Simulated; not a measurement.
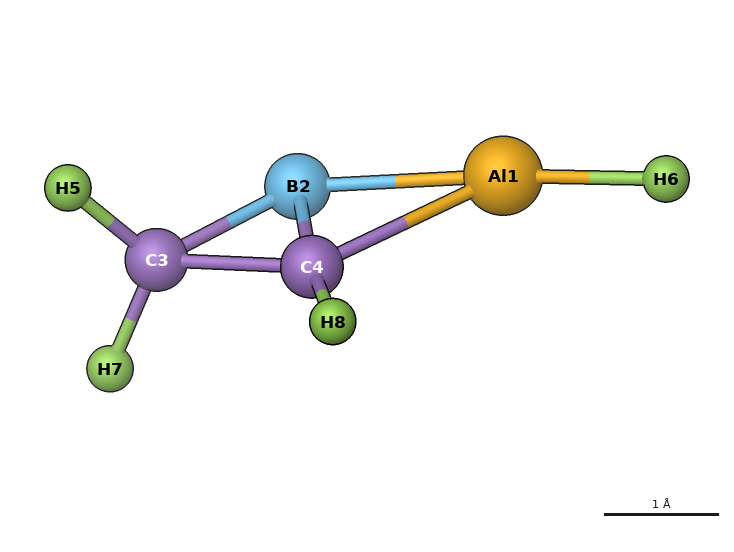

The atoms are numbered. The geometry was computed by an optimisation with PBE-D4/def2-SVP. No frequency run is at hand to confirm it as a minimum.

List the bonds and their lengths.

| bond | length (Å) |
| --- | --- |
| Al1–B2 | 1.902 |
| Al1–C4 | 2.010 |
| Al1–H6 | 1.580 |
| B2–C3 | 1.544 |
| B2–C4 | 1.536 |
| C3–C4 | 1.534 |
| C3–H5 | 1.108 |
| C3–H7 | 1.108 |
| C4–H8 | 1.101 |

Cost: the calculation behind this (8 atoms in its input) needed 31 s (wall time) on 2 threads of Arm Neoverse V2. The host was shared with other jobs. The program was a development build.
